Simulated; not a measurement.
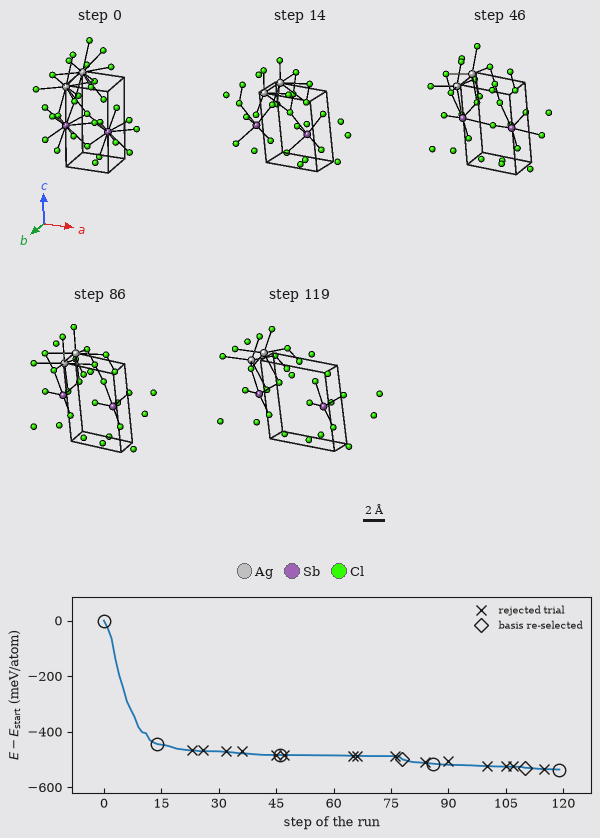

Frames of a relaxation of crystalline AgSbCl$_{6}$ (built on the AlSiNi6-123 type type), marked on the history of the run. Style: ball-and-stick. Shown: the cell of the calculation, from a free direction.

Case: shaken.

All numbers below come from DFT, PBEsol, plane waves, PAW.

The input:
```yaml
crystal:
  lattice:
    - [4.4522494032, 0.024398754, -0.0261609355]
    - [0.024398754, 4.4315686776, 0.0414133864]
    - [-0.0502110114, 0.0794852315, 8.5282673043]
  atoms:
    - { symbol: Ag, position: [0.0138704344, 0.0031002649, -0.0144660209] }
    - { symbol: Sb, position: [-0.0037123191, -0.0111957943, 0.5037794882] }
    - { symbol: Cl, position: [0.5032954388, 0.517773029, 0.0034470648] }
    - { symbol: Cl, position: [0.4902243838, 0.5093168421, 0.4917883885] }
    - { symbol: Cl, position: [0.499113367, -0.0261091102, 0.286578252] }
    - { symbol: Cl, position: [0.5100380933, 0.003230588, 0.6901986296] }
    - { symbol: Cl, position: [-0.0126113922, 0.5024514356, 0.2866574172] }
    - { symbol: Cl, position: [0.0176081324, 0.5085486687, 0.7168882237] }
kpoints:
  mp_grid: { grid: [4, 4, 2] }
hamiltonian:
  xc: pbesol
scf:
  occupations: { method: fermi_dirac, width: 0.05 }
relax:
  f_tol: 0.01
  cell: {}
  max_steps: 120
```

Run as
```bash
dft run input.yaml --threads 4 --pin off --max-ram 4608MiB --backend cpu --events-out ev --progress --plain --runs-dir out
```

### What happens along the run?

The relaxation stopped without meeting its thresholds, so the last structure isn't shown to be converged. The atom that moves furthest relative to the cell is Cl6 (2.14 Å roughly along [2 −2 1]). Largest moves by element: Cl 2.14 Å, Ag 1.08 Å, Sb 1.06 Å. The drawn cell changes as follows: a 4.452 → 6.912 Å (+55.2 %), b 4.432 → 4.203 Å (−5.2 %), c 8.529 → 8.724 Å (+2.3 %), α 88.9° → 71.5°, β 90.7° → 94.7°, γ 89.4° → 83.2°; the volume changes by +40.7 %. Some distances before and after: Sb2–Cl6 2.772 → 6.531 Å, Ag1–Cl6 3.370 → 6.583 Å, Ag1–Cl6 (another image) 5.501 → 2.489 Å, Sb2–Cl5 2.872 → 5.089 Å. New near contacts form, among them: Ag1–Cl6 (3.35 → 2.59 Å), Ag1–Cl6 (5.50 → 2.49 Å), Cl3–Cl5 (3.38 → 2.05 Å). Near contacts open, among them: Sb2–Cl5 (2.87 → 5.09 Å), Sb2–Cl6 (2.77 → 6.53 Å), Sb2–Cl7 (2.91 → 3.86 Å). Among the angles between lasting bonds that change: Cl6–Sb2–Cl7 113.2° → 164.5°, Cl6–Sb2–Cl8 69.8° → 84.5°, Cl7–Sb2–Cl8 81.2° → 84.1°. The space group stays P1 (No. 1). The energy falls by 536 meV per atom in 102 accepted moves (119 points after the start). The largest force component goes from 0.54 to 0.052 eV/Å. Pressure: 1.58 GPa at the start and 0.11 GPa at the end. The line search rejected the trial steps at points 23, 26, 32, 36, 45, 47, 65, 66 and more of the run, counted from 0. The SCF was repeated twice at an unchanged geometry on a basis and grid sized afresh for the cell, which shifted the energy by 11.9 meV per atom at most. Energy changes below include the shifts from bases selected anew. From step 0 to 14: Sb2 moves most (1.44 Å), volume +18.7 %, energy −445 meV per atom. From step 14 to 46: Cl6 moves most (1.07 Å), volume +11.0 %, energy −39.2 meV per atom. From step 46 to 86: Ag1 moves most (0.58 Å), volume +1.5 %, energy −31.1 meV per atom. From step 86 to 119: Ag1 moves most (1.10 Å), volume +5.2 %, energy −21.0 meV per atom.

| step | E − E(0), meV/atom | largest force component, eV/Å | pressure, GPa | volume, Å³/atom | note |
| --- | --- | --- | --- | --- | --- |
| 0 | 0.00 | 0.5441 | 1.58 | 21.030 |  |
| 1 | -27.28 | 0.4021 | -0.59 | 21.597 |  |
| 2 | -64.26 | 0.9239 | -1.36 | 22.018 |  |
| 3 | -138.13 | 1.1933 | -0.45 | 22.252 |  |
| 4 | -196.96 | 1.2620 | 2.25 | 22.426 |  |
| 5 | -240.92 | 0.6513 | 2.78 | 22.561 |  |
| 6 | -290.61 | 0.4844 | 0.97 | 23.698 |  |
| 7 | -319.60 | 0.6663 | 1.01 | 24.492 |  |
| 8 | -346.69 | 0.8845 | -0.19 | 25.209 |  |
| 9 | -382.99 | 0.5428 | 0.22 | 25.227 |  |
| 10 | -401.82 | 0.5896 | 0.98 | 25.517 |  |
| 16 | -448.60 | 0.1224 | 0.05 | 25.080 |  |
| 21 | -464.58 | 0.1653 | 0.03 | 25.465 |  |
| 27 | -470.13 | 0.0750 | -0.06 | 25.591 |  |
| 33 | -473.73 | 0.1634 | 0.07 | 26.077 |  |
| 39 | -480.91 | 0.0869 | -0.01 | 27.174 |  |
| 44 | -483.54 | 0.0611 | -0.03 | 27.641 |  |
| 50 | -484.07 | 0.0194 | -0.01 | 27.648 |  |
| 56 | -484.74 | 0.0387 | -0.04 | 27.333 |  |
| 62 | -485.55 | 0.0471 | -0.12 | 26.727 |  |
| 67 | -487.07 | 0.0340 | 0.00 | 26.942 |  |
| 73 | -487.64 | 0.0131 | 0.01 | 27.524 |  |
| 79 | -503.40 | 0.1059 | 0.39 | 28.066 |  |
| 85 | -513.81 | 0.0617 | -0.03 | 28.331 |  |
| 90 | -505.35 | 0.4962 | 0.45 | 28.331 | rejected |
| 96 | -520.89 | 0.2213 | 0.19 | 28.919 |  |
| 102 | -524.78 | 0.0612 | 0.06 | 28.543 |  |
| 108 | -526.11 | 0.0136 | -0.02 | 28.337 |  |
| 113 | -532.73 | 0.0881 | 0.03 | 29.245 |  |
| 119 | -535.88 | 0.0516 | 0.11 | 29.596 |  |

Limits of the set-up: without a dispersion correction the spacing of layers or molecules that only dispersion holds together is unreliable.

Time and hardware: the PBEsol relaxation behind this (8 atoms in its input) lasted 4.6 min of wall time on 4 threads of Intel Xeon Platinum 8488C (Sapphire Rapids), with a peak memory of 0.7 GiB. The host was shared, and the program was a development build.
